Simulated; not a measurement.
# Is the response still linear at 0.5 V/Å? 1T-SnS2 under H-SiSi-Cl chair, AB

The dipole of a slab grows in proportion to a weak field along its normal. Does the weak-field slope carry to a strong field?

Set-up. Plane waves with PAW datasets (the program's set soft_2), PBE-D3(BJ); atoms held at their relaxed places, 18 Å of vacuum, dipole correction, cell area 12.30 Å², 18×18 k-points, smearing 0.05 eV. Without field the slab has a gap of 0.50 eV.

```
  run  field (V/Å)  dipole (e·Å)
run 1        −0.10       0.01914
run 2         0.00       0.08358
run 3         0.10       0.14889
run 4         0.50             ?
```

Q: Estimate the withheld value from the rows shown.

A least-squares line through the 3 rows shown has slope 0.648750 and intercept 0.083870; no row lies more than 0.00029 e·Å off it. A perfect conductor with that slope would be 180.95 × 0.64875 / 12.30 = 9.54 Å thick. At 0.50 it gives 0.648750 × 0.50 + 0.083870 = 0.40824 e·Å, beyond the rows fitted. Rounding and scatter of the rows alone allow about ±0.00145 e·Å there.

The run itself gives 0.43079 e·Å: a miss of +0.02255 e·Å. That is 6.9 % of the induced dipole, a departure from the straight line; meanwhile the gap has gone from 0.50 eV to under 0.05 eV.

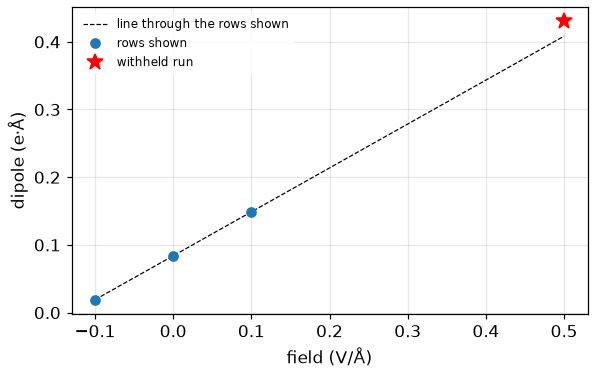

The fit and the withheld run.

Caveats: Ions are held, so this is the electronic response. Of the series that stay linear within 1 %, this collection keeps about one in seven, and it keeps all that bend.

Measured cost of this study's runs, whether or not they are used above (Si2SnHS2Cl, 7 atoms, cutoff 420 eV), all on 4 threads of Arm Neoverse V2, shared host:

| run | level | k-mesh | runs | wall time |
| --- | --- | --- | --- | --- |
| cell relaxation | PBE-D3(BJ) | 12×12×1 | 1 | 89 s |
| SCF, bands and DOS | PBE-D3(BJ) | 18×18×1 | 2 | 33 to 34 s each |
| SCF and bands | PBE-D3(BJ) | 18×18×1 | 3 | 17 to 19 s each |
| SCF and bands | PBE, spin-orbit | 12×12×1 | 2 | 58 to 76 s each |

[Logs are printed without paths, hosts, clocks, repeated set-up lines and the standing remarks that a program may print on its own settings, such as how far it seeks lower states.]
